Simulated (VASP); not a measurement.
# 1T-PtTe2 monolayer and its bilayer, part 6 of 9

Aim: relax 1T-PtTe2 monolayer, place its levels against the vacuum, then find how two sheets stack and bind.

VASP 6.6.1, plane waves and PAW; the level of theory is named at each step.

So far. Step 6 (The slab in a field, field 0.1): Energy at zero smearing: -102.78633 eV.

### Step 8. A rigid stacking

This step: r2SCAN with rVV10; plane waves and PAW (Pt, Te) (VASP 6.6.1).

System of this step: bilayer of 1T-PtTe2 monolayer. The cell holds 6 atoms: 2 Pt and 4 Te. Its edges and angles: a = 3.958 Å, b = 3.958 Å, c = 25.730 Å, α = 90.0°, β = 90.0°, γ = 120.0°. upper sheet same orientation, shifted by (0.00, 0.00). Vacuum lies along c.

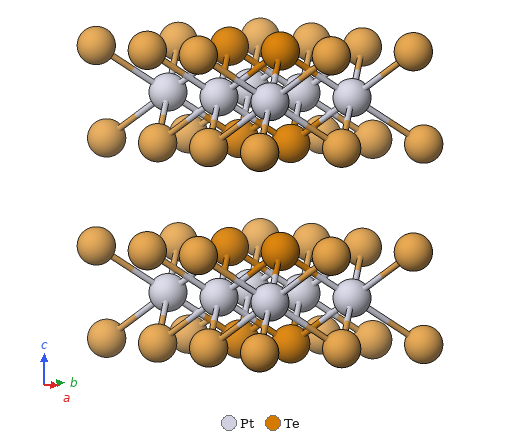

The cell of this step (platinum light grey, tellurium orange). 2×1×1 cells are drawn. Some periodic images of atoms are drawn too.

Two rigid sheets are set at a typed distance in several high-symmetry stackings, to find where to start. The upper sheet is shifted or turned in the plane and never flipped over.

INCAR

```
SYSTEM = Te2Pt
PREC = Normal
ENCUT = 350
EDIFF = 1E-05
NELM = 120
ISMEAR = 0
SIGMA = 0.03
LREAL = .FALSE.
ALGO = Normal
METAGGA = R2SCAN
LUSE_VDW = .TRUE.
IVDW_NL = 2
BPARAM = 11.95
CPARAM = 0.0093
LASPH = .TRUE.
NBANDS = 28
LORBIT = 11
LWAVE = .FALSE.
LCHARG = .FALSE.
KPAR = 4
IDIPOL = 3
LDIPOL = .TRUE.
DIPOL = 0.5 0.5 0.5
```

POSCAR

```
Te2Pt
1.0
    3.9584153291      0.0000000000      0.0000000000
   -1.9792076646      3.4280882337      0.0000000000
    0.0000000000      0.0000000000     25.7303951528
Pt Te
2 4
Direct
    0.0000000000      0.0000000000      0.3850542800
    0.0000000000      0.0000000000      0.6149457200
    0.3333333300      0.6666666700      0.3303486000
    0.6666666700      0.3333333300      0.4397599600
    0.3333333300      0.6666666700      0.5602400400
    0.6666666700      0.3333333300      0.6696514000
```

KPOINTS

```
Automatic mesh
0
Gamma
9 9 1
0 0 0
```

PAW data sets: Pt and Te (PBE family, release 64).

Command:

```
mpirun -np 4 vasp_std
```

The log of the run:

```text
[banner, memory and clock lines left out]
running    4 mpi-ranks, on    1 nodes
 distrk:  each k-point on    1 cores,    4 groups
 distr:  one band on    1 cores,    1 groups

 POSCAR found type information on POSCAR PtTe
 POSCAR found :  2 types and       6 ions
 [... a notice as in an earlier step ...]

 [... a notice as in an earlier step ...]

 LDA part: xc-table for (None), standard interpolation
 POSCAR, INCAR and KPOINTS ok, starting setup
 FFT: planning ... GRIDC
 FFT: planning ... GRID_SOFT
 FFT: planning ... GRID
 WAVECAR not read
 entering main loop
       N       E                     dE             d eps       ncg     rms          rms(c)
Total rVV10 correction in eV:      1.3063728    61.8489309
Total rVV10 correction in eV:      1.3063728    61.8489309
Total rVV10 correction in eV:      1.3063728    61.8489309
Total rVV10 correction in eV:      1.3063728    61.8489309
DAV:   1     0.799939263538E+02    0.79994E+02   -0.13153E+04   672   0.902E+02
DAV:   2    -0.191413312286E+03   -0.27141E+03   -0.26137E+03   956   0.194E+02
DAV:   3    -0.215823547540E+03   -0.24410E+02   -0.23887E+02   820   0.635E+01
DAV:   4    -0.216496341954E+03   -0.67279E+00   -0.66797E+00   920   0.112E+01
DAV:   5    -0.216508084357E+03   -0.11742E-01   -0.11738E-01   936   0.168E+00    0.172E+01
Total rVV10 correction in eV:      1.2931771    61.8529278
Total rVV10 correction in eV:      1.2931771    61.8529278
Total rVV10 correction in eV:      1.2931771    61.8529278
Total rVV10 correction in eV:      1.2931771    61.8529278
DAV:   6    -0.206153161103E+03    0.10355E+02   -0.10415E+01   752   0.245E+01    0.127E+01
Total rVV10 correction in eV:      1.2989906    61.8514913
Total rVV10 correction in eV:      1.2989906    61.8514913
Total rVV10 correction in eV:      1.2989906    61.8514913
Total rVV10 correction in eV:      1.2989906    61.8514913
DAV:   7    -0.205842064342E+03    0.31110E+00   -0.24374E+00   704   0.133E+01    0.529E+00
Total rVV10 correction in eV:      1.3027010    61.8507677
Total rVV10 correction in eV:      1.3027010    61.8507677
Total rVV10 correction in eV:      1.3027010    61.8507677
Total rVV10 correction in eV:      1.3027010    61.8507677
DAV:   8    -0.205858411035E+03   -0.16347E-01   -0.22207E-01   784   0.259E+00    0.191E+00
Total rVV10 correction in eV:      1.3055934    61.8499203
Total rVV10 correction in eV:      1.3055934    61.8499203
Total rVV10 correction in eV:      1.3055934    61.8499203
Total rVV10 correction in eV:      1.3055934    61.8499203
DAV:   9    -0.205815805655E+03    0.42605E-01   -0.16510E-01   708   0.327E+00    0.411E-01
Total rVV10 correction in eV:      1.3079395    61.8495990
Total rVV10 correction in eV:      1.3079395    61.8495990
Total rVV10 correction in eV:      1.3079395    61.8495990
Total rVV10 correction in eV:      1.3079395    61.8495990
DAV:  10    -0.205820606234E+03   -0.48006E-02   -0.24893E-02   720   0.791E-01    0.589E-01
Total rVV10 correction in eV:      1.3084738    61.8494996
Total rVV10 correction in eV:      1.3084738    61.8494996
Total rVV10 correction in eV:      1.3084738    61.8494996
Total rVV10 correction in eV:      1.3084738    61.8494996
DAV:  11    -0.205820747842E+03   -0.14161E-03   -0.80114E-04   848   0.164E-01    0.469E-01
Total rVV10 correction in eV:      1.3086760    61.8493642
Total rVV10 correction in eV:      1.3086760    61.8493642
Total rVV10 correction in eV:      1.3086760    61.8493642
Total rVV10 correction in eV:      1.3086760    61.8493642
DAV:  12    -0.205820623619E+03    0.12422E-03   -0.12440E-03   720   0.266E-01    0.136E-01
Total rVV10 correction in eV:      1.3092412    61.8492486
Total rVV10 correction in eV:      1.3092412    61.8492486
Total rVV10 correction in eV:      1.3092412    61.8492486
Total rVV10 correction in eV:      1.3092412    61.8492486
DAV:  13    -0.205820784072E+03   -0.16045E-03   -0.28175E-04   804   0.847E-02    0.908E-02
Total rVV10 correction in eV:      1.3093160    61.8492280
Total rVV10 correction in eV:      1.3093160    61.8492280
Total rVV10 correction in eV:      1.3093160    61.8492280
Total rVV10 correction in eV:      1.3093160    61.8492280
DAV:  14    -0.205820788967E+03   -0.48953E-05   -0.18526E-05   528   0.261E-02
Total rVV10 correction in eV:      1.3098832    61.8489607
Total rVV10 correction in eV:      1.3098832    61.8489607
Total rVV10 correction in eV:      1.3098832    61.8489607
Total rVV10 correction in eV:      1.3098832    61.8489607
Total rVV10 correction in eV:      1.3095692    61.8491268
Total rVV10 correction in eV:      1.3095692    61.8491268
Total rVV10 correction in eV:      1.3095692    61.8491268
Total rVV10 correction in eV:      1.3095692    61.8491268
   1 F= -.20582079E+03 E0= -.20582079E+03  d E =-.239024E-05
```

Elapsed: 43 s, on 4 MPI ranks of AMD EPYC 9R45, shared host; peak memory 1.4 GiB.

Parts of OUTCAR (step 8):

```text
   k-points           NKPTS =     12   k-points in BZ     NKDIM =     12   number of bands    NBANDS=     28

   ENCUT  =  350.0 eV  25.72 Ry    5.07 a.u.   6.04  6.04 39.25*2*pi/ulx,y,z

   NELECT =      44.0000    total number of electrons

 E-fermi :   1.1035

 k-point     1 :       0.0000    0.0000    0.0000
  band No.  band energies     occupation
    ...
     18       0.4141      2.00000
     19       0.4141      2.00000
     20       0.5595      2.00000
     21       0.5595      2.00000
     22       0.8001      2.00000
     23       2.8855      0.00000
     24       2.8855      0.00000
     25       3.1520      0.00000
     26       3.1520      0.00000
     27       4.8047      0.00000
    ...

  Total        0.9738908      0.9738908     -0.1172031     -0.0000000      0.0000000      0.0000000
  in kB        4.4689039      4.4689039     -0.5378112     -0.0000000      0.0000000      0.0000000
  external PRESSURE =       2.7999989 kB  Pullay stress =       0.0000000 kB

 POSITION                                       TOTAL-FORCE (eV/Angst)
 -----------------------------------------------------------------------------------
      0.00000      0.00000      9.90760         0.000000      0.000000      0.167707
      0.00000      0.00000     15.82280         0.000000     -0.000000     -0.167707
     -0.00000      2.28539      8.50000         0.000000      0.000000     -0.085173
      1.97921      1.14270     11.31520         0.000000     -0.000000     -0.075963
     -0.00000      2.28539     14.41520        -0.000000      0.000000      0.075963
      1.97921      1.14270     17.23040        -0.000000      0.000000      0.085173
 -----------------------------------------------------------------------------------
    total drift:                               -0.000000      0.000000     -0.000000

  FREE ENERGIE OF THE ION-ELECTRON SYSTEM (eV)
  ---------------------------------------------------
  free  energy   TOTEN  =      -205.8207889671 eV

  energy  without entropy=     -205.8207865769  energy(sigma->0) =     -205.82078777

 vacuum level on the upper side and lower side of the slab         5.504         5.504

[... 3 parts as in an earlier step ...]

[... 13 further parts left out ...]
```

This step gave:

```yaml
electronic_cycles: 14
electrons: 44
free_energy_toten: -205.8208 eV
fermi_energy: 1.103 eV
gap_on_the_k_mesh: 0.1583 eV
least_direct_gap_on_the_k_mesh: 0.8266 eV
```

Force by atom:

| atom | x (eV/Å) | y (eV/Å) | z (eV/Å) | size |
| --- | --- | --- | --- | --- |
| Pt1 | 0.000 | 0.000 | 0.168 | 0.168 |
| Pt2 | 0.000 | 0.000 | -0.168 | 0.168 |
| Te3 | 0.000 | 0.000 | -0.085 | 0.085 |
| Te4 | 0.000 | 0.000 | -0.076 | 0.076 |
| Te5 | 0.000 | 0.000 | 0.076 | 0.076 |
| Te6 | 0.000 | 0.000 | 0.085 | 0.085 |

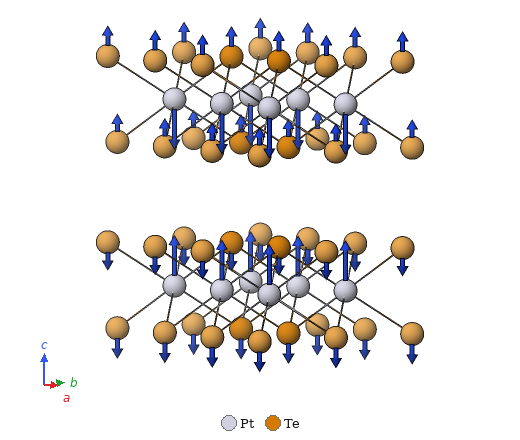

Force as arrows, the longest 0.168 eV/Å. 2×1×1 cells are drawn. Some periodic images of atoms are drawn too.

Energy at zero smearing: -205.82079 eV.

### Step 9. A rigid stacking

INCAR is that of step 8.

POSCAR

```
Te2Pt
1.0
    3.9584153291      0.0000000000      0.0000000000
   -1.9792076646      3.4280882337      0.0000000000
    0.0000000000      0.0000000000     25.7303951528
Pt Te
2 4
Direct
    0.0000000000      0.0000000000      0.3850542800
    0.3333333300      0.6666666700      0.6149457200
    0.3333333300      0.6666666700      0.3303486000
    0.6666666700      0.3333333300      0.4397599600
    0.6666666700      0.3333333300      0.5602400400
    0.0000000000      1.0000000000      0.6696514000
```

KPOINTS is that of step 8.

Command:

```
mpirun -np 4 vasp_std
```

The log of the run:

```text
[... set-up lines as in an earlier step ...]
 entering main loop
       N       E                     dE             d eps       ncg     rms          rms(c)
Total rVV10 correction in eV:      1.3120488    61.8489336
Total rVV10 correction in eV:      1.3120488    61.8489336
Total rVV10 correction in eV:      1.3120488    61.8489336
Total rVV10 correction in eV:      1.3120488    61.8489336
DAV:   1     0.809548960340E+02    0.80955E+02   -0.13157E+04   672   0.902E+02
DAV:   2    -0.191223295991E+03   -0.27218E+03   -0.26423E+03   960   0.195E+02
DAV:   3    -0.215336058713E+03   -0.24113E+02   -0.23630E+02   800   0.636E+01
DAV:   4    -0.216040508412E+03   -0.70445E+00   -0.70021E+00   928   0.116E+01
DAV:   5    -0.216052485494E+03   -0.11977E-01   -0.11976E-01   892   0.169E+00    0.186E+01
Total rVV10 correction in eV:      1.2989971    61.8512327
Total rVV10 correction in eV:      1.2989971    61.8512327
Total rVV10 correction in eV:      1.2989971    61.8512327
Total rVV10 correction in eV:      1.2989971    61.8512327
[...]
Total rVV10 correction in eV:      1.3125553    61.8489458
DAV:  19    -0.205444896530E+03   -0.23181E-04   -0.55511E-06   580   0.134E-02    0.241E-03
Total rVV10 correction in eV:      1.3125457    61.8489495
Total rVV10 correction in eV:      1.3125457    61.8489495
Total rVV10 correction in eV:      1.3125457    61.8489495
Total rVV10 correction in eV:      1.3125457    61.8489495
DAV:  20    -0.205444913570E+03   -0.17040E-04   -0.37288E-06   556   0.102E-02    0.285E-03
Total rVV10 correction in eV:      1.3125389    61.8489525
Total rVV10 correction in eV:      1.3125389    61.8489525
Total rVV10 correction in eV:      1.3125389    61.8489525
Total rVV10 correction in eV:      1.3125389    61.8489525
DAV:  21    -0.205444918499E+03   -0.49295E-05   -0.10193E-06   468   0.542E-03
Total rVV10 correction in eV:      1.3125102    61.8489676
Total rVV10 correction in eV:      1.3125102    61.8489676
Total rVV10 correction in eV:      1.3125102    61.8489676
Total rVV10 correction in eV:      1.3125102    61.8489676
Total rVV10 correction in eV:      1.3125260    61.8489566
Total rVV10 correction in eV:      1.3125260    61.8489566
Total rVV10 correction in eV:      1.3125260    61.8489566
Total rVV10 correction in eV:      1.3125260    61.8489566
   1 F= -.20544492E+03 E0= -.20544308E+03  d E =-.366965E-02
```

Run time: 67 s. Hardware: 4 MPI ranks; peak memory 1.5 GiB; 4.4 min of CPU time.

From OUTCAR (step 9):

```text
  Total        1.7622296      1.7622296      2.0529163     -0.0000000      0.0000000      0.0000000
  in kB        8.0863636      8.0863636      9.4202409     -0.0000000      0.0000000      0.0000000
  external PRESSURE =       8.5309894 kB  Pullay stress =       0.0000000 kB

 POSITION                                       TOTAL-FORCE (eV/Angst)
 -----------------------------------------------------------------------------------
      0.00000      0.00000      9.90760        -0.000000      0.000000      0.026888
     -0.00000      2.28539     15.82280         0.000000      0.000000     -0.026888
     -0.00000      2.28539      8.50000         0.000000      0.000000     -0.089405
      1.97921      1.14270     11.31520        -0.000000      0.000000     -0.525898
      1.97921      1.14270     14.41520        -0.000000     -0.000000      0.525898
      0.00000      0.00000     17.23040         0.000000     -0.000000      0.089405
 -----------------------------------------------------------------------------------
    total drift:                                0.000001     -0.000001     -0.000007

  FREE ENERGIE OF THE ION-ELECTRON SYSTEM (eV)
  ---------------------------------------------------
  free  energy   TOTEN  =      -205.4449184992 eV

  energy  without entropy=     -205.4412488528  energy(sigma->0) =     -205.44308368

[... 2 parts as in an earlier step ...]

[... 1 further part left out ...]
[key lines of the parts left out:]
E-fermi :   1.2020
```

Energy at zero smearing: -205.44308 eV.

### Step 10. A rigid stacking

INCAR is that of step 9.

POSCAR

```
Te2Pt
1.0
    3.9584153291      0.0000000000      0.0000000000
   -1.9792076646      3.4280882337      0.0000000000
    0.0000000000      0.0000000000     25.7303951528
Pt Te
2 4
Direct
    0.0000000000      0.0000000000      0.3850542800
    0.6666666700      0.3333333300      0.6149457200
    0.3333333300      0.6666666700      0.3303486000
    0.6666666700      0.3333333300      0.4397599600
    1.0000000000      0.0000000000      0.5602400400
    0.3333333300      0.6666666700      0.6696514000
```

KPOINTS is that of step 9.

Command:

```
mpirun -np 4 vasp_std
```

The log of the run:

```text
[... set-up lines as in an earlier step ...]
 entering main loop
       N       E                     dE             d eps       ncg     rms          rms(c)
Total rVV10 correction in eV:      1.3064925    61.8489329
Total rVV10 correction in eV:      1.3064925    61.8489329
Total rVV10 correction in eV:      1.3064925    61.8489329
Total rVV10 correction in eV:      1.3064925    61.8489329
DAV:   1     0.805420905890E+02    0.80542E+02   -0.13151E+04   672   0.902E+02
DAV:   2    -0.190849810874E+03   -0.27139E+03   -0.26246E+03   916   0.195E+02
DAV:   3    -0.215705197120E+03   -0.24855E+02   -0.24324E+02   796   0.644E+01
DAV:   4    -0.216470301177E+03   -0.76510E+00   -0.75964E+00   948   0.119E+01
DAV:   5    -0.216482229065E+03   -0.11928E-01   -0.11924E-01   908   0.169E+00    0.171E+01
Total rVV10 correction in eV:      1.2930195    61.8523927
Total rVV10 correction in eV:      1.2930195    61.8523927
Total rVV10 correction in eV:      1.2930195    61.8523927
Total rVV10 correction in eV:      1.2930195    61.8523927
[...]
Total rVV10 correction in eV:      1.3068982    61.8492872
DAV:  13    -0.205803366000E+03   -0.12637E-03   -0.42625E-04   772   0.120E-01    0.511E-02
Total rVV10 correction in eV:      1.3070497    61.8492341
Total rVV10 correction in eV:      1.3070497    61.8492341
Total rVV10 correction in eV:      1.3070497    61.8492341
Total rVV10 correction in eV:      1.3070497    61.8492341
DAV:  14    -0.205803420147E+03   -0.54146E-04   -0.32919E-05   724   0.317E-02    0.381E-02
Total rVV10 correction in eV:      1.3070711    61.8492239
Total rVV10 correction in eV:      1.3070711    61.8492239
Total rVV10 correction in eV:      1.3070711    61.8492239
Total rVV10 correction in eV:      1.3070711    61.8492239
DAV:  15    -0.205803429782E+03   -0.96352E-05   -0.21464E-06   408   0.985E-03
Total rVV10 correction in eV:      1.3076107    61.8489655
Total rVV10 correction in eV:      1.3076107    61.8489655
Total rVV10 correction in eV:      1.3076107    61.8489655
Total rVV10 correction in eV:      1.3076107    61.8489655
Total rVV10 correction in eV:      1.3072362    61.8491468
Total rVV10 correction in eV:      1.3072362    61.8491468
Total rVV10 correction in eV:      1.3072362    61.8491468
Total rVV10 correction in eV:      1.3072362    61.8491468
   1 F= -.20580343E+03 E0= -.20580230E+03  d E =-.226758E-02
```

Run time: 46 s. Hardware: 4 MPI ranks; peak memory 1.5 GiB.

From OUTCAR (step 10):

```text
  Total        0.4425275      0.4425275      0.4842622     -0.0000000      0.0000000      0.0000000
  in kB        2.0306310      2.0306310      2.2221398     -0.0000000      0.0000000      0.0000000
  external PRESSURE =       2.0944673 kB  Pullay stress =       0.0000000 kB

 POSITION                                       TOTAL-FORCE (eV/Angst)
 -----------------------------------------------------------------------------------
      0.00000      0.00000      9.90760         0.000000     -0.000000      0.070073
      1.97921      1.14270     15.82280        -0.000000      0.000000     -0.070073
     -0.00000      2.28539      8.50000         0.000000      0.000000     -0.097009
      1.97921      1.14270     11.31520        -0.000000     -0.000000     -0.049444
      0.00000      0.00000     14.41520         0.000000     -0.000000      0.049444
     -0.00000      2.28539     17.23040         0.000000     -0.000000      0.097009
 -----------------------------------------------------------------------------------
    total drift:                               -0.000001      0.000001      0.000007

  FREE ENERGIE OF THE ION-ELECTRON SYSTEM (eV)
  ---------------------------------------------------
  free  energy   TOTEN  =      -205.8034297818 eV

  energy  without entropy=     -205.8011622046  energy(sigma->0) =     -205.80229599

[... 2 parts as in an earlier step ...]

[... 1 further part left out ...]
[key lines of the parts left out:]
E-fermi :   0.9881
```

Energy at zero smearing: -205.80230 eV.

(Continued in part 7 of 9.)

[Lines on the potential files, build, host, timing and source positions are cut from VASP's logs without a mark.]

[Logs are printed without paths, hosts, clocks, repeated set-up lines and the standing remarks that a program may print on its own settings, such as how far it seeks lower states.]

[Hosts, paths, dates, database ids (printed as entryN), source tags and the programs' standing remarks are cut or masked in the printed files.]

[Runs that stopped without an error message from VASP are left out.]

[In band tables of VASP the shares of atoms and orbitals are scaled to a sum of 1 inside the atoms' spheres.]
